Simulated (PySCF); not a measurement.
## C5H12O: NMR shielding calculation

System: C5H12O, SMILES CCCCOC.
Method: GIAO WP04/pcSseg-1 NMR shielding, non-relativistic, IEF-PCM chloroform (PySCF 2.14.0).

The geometry comes from this level: PBE0-D3(BJ)/def2-SVP. Figures and captions count atoms from 1; the log counts them from 0 in places.

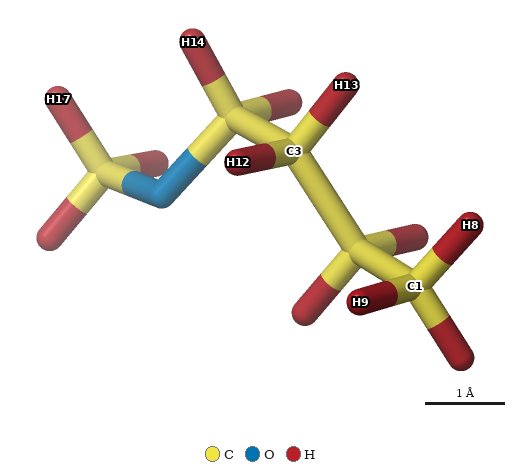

Figure 1. The structure as given in the input (stick view, seen at a tilt; atoms are numbered from 1 in the order of the input). Bond lengths as drawn: C–C 1.51 to 1.52 Å, C–H 1.10 to 1.11 Å and C–O 1.39 to 1.40 Å.

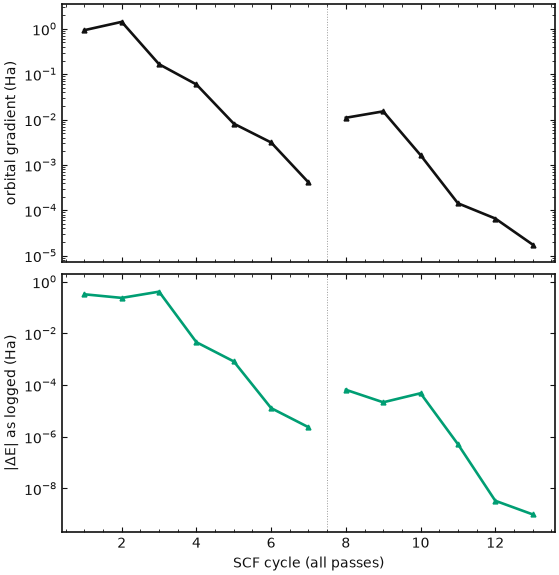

Figure 2. Convergence of the self-consistent field: orbital gradient and size of the energy change against the SCF cycle. The dotted line marks the change from a coarse to the final integration grid. The first 7 cycles use a coarse grid, the final grid takes over at cycle 8, and the field converges after 13 cycles in all.

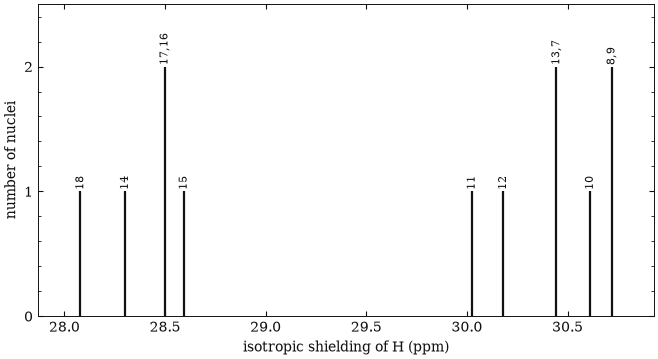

Figure 3. Isotropic shieldings of the hydrogen nuclei in this fixed geometry, labelled by atom number; shielding grows to the right, so chemical shift grows to the left. The least shielded is H18 (28.1 ppm), the most shielded H9 (30.7 ppm).

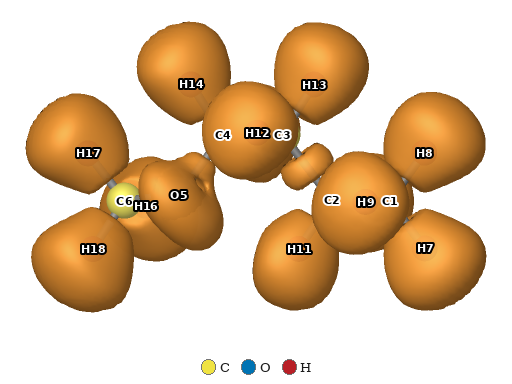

Figure 4. Isosurface of the ELF at 0.75 (orange), seen at a tilt. Only the valence region is drawn (cores and ρ < 0.01 e/Å³ removed). Values along the shortest contacts:

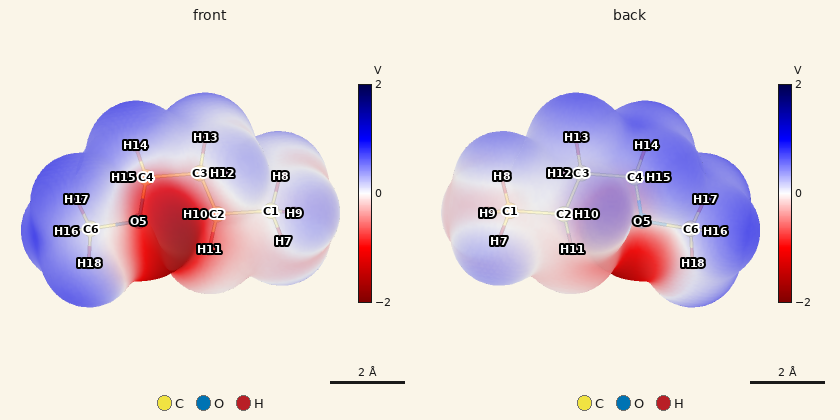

Figure 5. The electrostatic potential painted on the density surface at 0.002 e/bohr³, seen at a tilt and from behind; the colour scale runs from red (negative) to blue (positive).

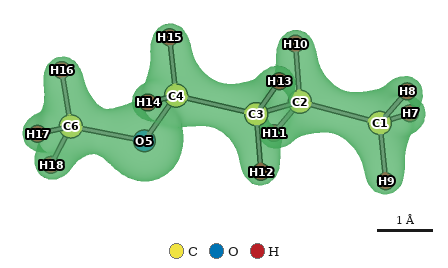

Figure 6. Isosurface of the total electron density at 1 e/Å³ (green), seen from the side. At this value the surface is in one piece. On the grid the lowest density along these lines, outside the cores, is 1.9 e/Å³ (C–O, 1.39 Å), 1.7 e/Å³ (C–C, 1.51 Å) and 1.9 e/Å³ (C–H, 1.10 Å).

The input that produced these results follows, with the program's output.

### Input file
```
{"job": {"xc": "WP04", "basis": "pcSseg-1", "solvent": "chloroform", "kind": "nmr", "pop": true}, "charge": 0, "multiplicity": 1}
C     -2.829386     0.226320    -0.228604
C     -1.422008    -0.344851    -0.179786
C     -0.545882     0.306429     0.881357
C      0.871044    -0.223904     0.903968
O      1.486498     0.046802    -0.322479
C      2.786673    -0.436963    -0.410679
H     -3.439435    -0.263126    -1.002992
H     -3.350126     0.098533     0.734661
H     -2.814187     1.305557    -0.451458
H     -1.466453    -1.432787     0.007801
H     -0.928489    -0.226631    -1.157793
H     -0.506764     1.396756     0.712649
H     -0.988128     0.160843     1.882304
H      1.443013     0.241836     1.734292
H      0.865514    -1.318859     1.098356
H      2.829415    -1.540064    -0.303219
H      3.448341     0.000775     0.363899
H      3.184595    -0.167866    -1.399534
```

The first line tells a small driver script what to run in PySCF; the rest is the geometry in Å.

Run as:
```bash
OMP_NUM_THREADS=1 python <driver script> task.json out
```

### Output
```
coarse grid: 13960 points
cycle   1  E = -279.4710743175  dE =  3.248e-01  |g| = 9.330e-01  |ddm| = 3.542e+00
cycle   2  E = -279.2354559090  dE =  2.356e-01  |g| = 1.423e+00  |ddm| = 1.968e+00
cycle   3  E = -279.6454201751  dE = -4.100e-01  |g| = 1.659e-01  |ddm| = 1.407e+00
cycle   4  E = -279.6499637816  dE = -4.544e-03  |g| = 5.936e-02  |ddm| = 1.323e-01
cycle   5  E = -279.6507852094  dE = -8.214e-04  |g| = 8.125e-03  |ddm| = 4.719e-02
cycle   6  E = -279.6507980439  dE = -1.283e-05  |g| = 3.121e-03  |ddm| = 7.843e-03
cycle   7  E = -279.6508003830  dE = -2.339e-06  |g| = 4.120e-04  |ddm| = 2.558e-03
final grid: 131712 points
cycle   8  E = -279.7200382753  dE = -6.564e-05  |g| = 1.095e-02  |ddm| = 3.212e-02
cycle   9  E = -279.7200167123  dE =  2.156e-05  |g| = 1.515e-02  |ddm| = 1.655e-02
cycle  10  E = -279.7200648886  dE = -4.818e-05  |g| = 1.643e-03  |ddm| = 9.567e-03
cycle  11  E = -279.7200654049  dE = -5.164e-07  |g| = 1.427e-04  |ddm| = 1.306e-03
cycle  12  E = -279.7200654083  dE = -3.343e-09  |g| = 6.591e-05  |ddm| = 1.487e-04
cycle  13  E = -279.7200654093  dE = -9.943e-10  |g| = 1.756e-05  |ddm| = 5.910e-05
converged SCF energy = -279.7200654093

GIAO shielding tensors (ppm)
atom      isotropic    diamagn.    paramagn.     s11        s22        s33       span
  0 C      155.044     245.191     -90.147    144.734    148.134    172.264     27.530
  1 C      147.359     249.961    -102.603    133.035    151.699    157.341     24.306
  2 C      136.894     251.330    -114.436    123.742    133.931    153.011     29.269
  3 C       97.826     248.206    -150.381     69.302     83.015    141.159     71.856
  4 O      296.099     404.937    -108.838    269.648    299.465    319.185     49.537
  5 C      112.326     241.670    -129.345     82.090     86.051    168.837     86.747
  6 H       30.449      27.203       3.246     26.367     27.946     37.035     10.668
  7 H       30.713      28.048       2.665     27.009     28.887     36.242      9.233
  8 H       30.725      29.520       1.205     26.917     29.063     36.195      9.278
  9 H       30.611      32.744      -2.133     26.086     30.464     35.284      9.198
 10 H       30.024      34.483      -4.459     24.614     31.377     34.081      9.466
 11 H       30.180      33.769      -3.590     26.314     30.144     34.081      7.767
 12 H       30.440      31.938      -1.499     26.339     29.813     35.168      8.829
 13 H       28.301      31.234      -2.933     24.510     28.075     32.318      7.808
 14 H       28.593      32.897      -4.303     25.087     28.556     32.136      7.049
 15 H       28.513      28.692      -0.179     24.907     26.345     34.286      9.379
 16 H       28.483      27.531       0.952     25.001     26.055     34.394      9.393
 17 H       28.080      28.318      -0.239     24.362     25.634     34.243      9.881
```

### Results in brief

- outcome: converged
- total energy: −279.720065 hartree
- HOMO: −8.46 eV
- LUMO: 0.18 eV
- dipole moment: 1.52 D
- isotropic shielding, C: 97.8 to 155.0 ppm
- isotropic shielding, O: 296.1 ppm
- isotropic shielding, H: 28.1 to 30.7 ppm
- hardware: 1 CPU thread, shared host
- wall time: 25 s
- peak memory: 0.99 GiB
